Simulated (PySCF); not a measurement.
# SbH2Cl (SMILES [Cl][SbH2]) at 3 levels

Wanted: a comparison of 3 runs (PBE/STO-6G, SVWN5/STO-6G, CCSDTQ/STO-6G) of SbH2Cl. Input form: a Python script.

Program for the calculation: PySCF 2.14.0.

**1. Starting point**

The species is SbH2Cl (4 atoms), meant as a singlet with charge 0. SMILES: `[Cl][SbH2]`. The Sb2–H3 distance was set to 3.082 Å, away from the relaxed value. At this shape a bond of the SMILES string is far longer than usual.

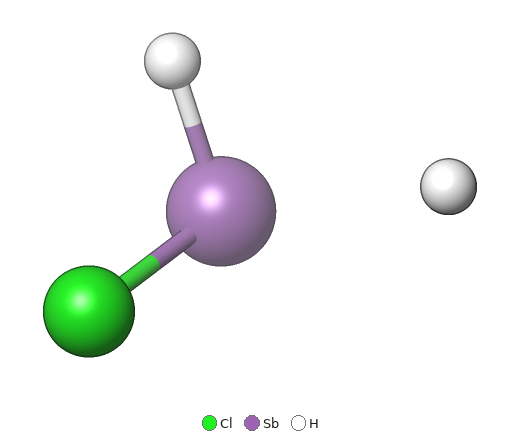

The structure, seen from a chosen angle (chlorine green, antimony purple, hydrogen white).

**2. A single-point energy at PBE/STO-6G (run 1)**

Input file input.py:

```python
from pyscf import gto, dft

molecule = gto.M(
    atom='''
Cl    -3.187180     1.918830    -3.380096
Sb     1.133868     0.853024    -3.278240
H      0.717529    -2.236869     1.641983
H      1.995961     3.470862    -1.582211
''',
    basis='sto-6g',
    verbose=3,
    max_memory=1860,
    spin=0,
    charge=0,
    unit='bohr',
)

calc0 = dft.RKS(molecule, xc='pbe')
calc0.conv_tol = 1e-10
calc0.grids.level = 5
calc0.kernel()
if not calc0.converged:
    calc0 = calc0.newton().run(calc0.mo_coeff, calc0.mo_occ)

energy = calc0.e_tot
print(f'total energy: {energy:.8f} hartree')
```

Command:

```console
OMP_NUM_THREADS=1 python input.py
```

Log:

```text
converged SCF energy = -6744.78057891241
total energy: -6744.78057891 hartree
```

It took 9.9 s on 1 thread of Arm Neoverse V1, shared host; peak memory 0.28 GiB.

**3. A single-point energy at SVWN5/STO-6G (run 2)**

Input file input.py:

```python
from pyscf import gto, dft

mol = gto.M(
    atom='''
Cl    -3.187180     1.918830    -3.380096
Sb     1.133868     0.853024    -3.278240
H      0.717529    -2.236869     1.641983
H      1.995961     3.470862    -1.582211
''',
    verbose=3,
    charge=0,
    unit='bohr',
    max_memory=1860,
    spin=0,
    basis='sto-6g',
)

calc0 = dft.RKS(mol)
calc0.xc = 'svwn'
calc0.conv_tol = 1e-10
calc0.grids.level = 5
calc0.kernel()
if not calc0.converged:
    calc0 = calc0.newton().run(calc0.mo_coeff, calc0.mo_occ)

e_final = calc0.e_tot
print(f'total energy: {e_final:.8f} hartree')
```

Command:

```console
OMP_NUM_THREADS=1 python input.py
```

Log:

```text
converged SCF energy = -6738.0328682227
total energy: -6738.03286822 hartree
```

Run time: 6.6 s. Hardware: 1 thread of Arm Neoverse V1, shared host; peak memory 0.17 GiB.

**4. The energy at CCSDTQ/STO-6G (run 3)**

Input file start.xyz:

```xyz
4
ClH2Sb
Cl    -1.686583     1.015401    -1.788670
Sb     0.600017     0.451401    -1.734770
H      0.379700    -1.183700     0.868900
H      1.056217     1.836701    -0.837270
```

Input file run.py:

```python
from pyscf import gto, cc

mol = gto.M(
    atom='start.xyz',
    basis='sto-6g',
    spin=0,
    max_memory=1860,
    verbose=3,
)

myscf = mol.RHF()
myscf.conv_tol = 1e-10
myscf.kernel()
if not myscf.converged:
    myscf = myscf.newton().run(myscf.mo_coeff, myscf.mo_occ)

mycc = cc.CCSDTQ(myscf, frozen=23)
mycc.kernel()
etot = mycc.e_tot
print('Final energy', etot)
```

Command:

```console
OMP_NUM_THREADS=1 python run.py
```

Log:

```text
converged SCF energy = -6742.62779009406
_make_eris_incore_RCCSDTQ
RCCSDTQ converged
E(RCCSDTQ) = -6742.795871466151   E_corr = -0.1680813720896447
E_corr(same-spin) = -0.00141813565228131
E_corr(oppo-spin) = -0.166663236437363
Final energy -6742.795871466151
```

Run time: 22 s. Hardware: 1 thread of Arm Neoverse V1, shared host; peak memory 0.17 GiB.

**5. The series**

```
run          level  integration grid  frozen core orbitals   energy (Eh)  dipole moment (D) of the reference  HOMO energy (eV)  LUMO energy (eV)  wall time
  1     PBE/STO-6G                 5                     –  -6744.780579                                1.99             -3.61             -2.05      9.9 s
  2   SVWN5/STO-6G                 5                     –  -6738.032868                                2.07             -3.56             -1.99      6.6 s
  3  CCSDTQ/STO-6G                 –                    23  -6742.795871                                2.67             -5.83              1.36       22 s
```

**6. Summary of results**

| quantity | value |
| --- | --- |
| run 3: total energy | -6742.79587 Eh |
| run 3: dipole moment (Hartree–Fock density) | 2.67 D |
| run 3: HOMO energy (Hartree–Fock orbitals) | -5.83 eV |
| run 3: LUMO energy (Hartree–Fock orbitals) | 1.36 eV |
| run 3: HOMO–LUMO gap (Hartree–Fock orbitals) | 7.19 eV |
| run 3: correlation energy (23 core orbitals frozen) | -168.1 mEh |
| run 3: T1 diagnostic | 0.018 |

In words: Totals of different functionals can't be ranked against each other. In runs 1, 2, 3 the basis is minimal, so the values are rough. In runs 1, 2 a closed-shell determinant meets a far-stretched bond, which it describes badly. In runs 1, 2, 3 relativity is left out where basis or elements ask for it. All runs together took 38 s, the longest 22 s.
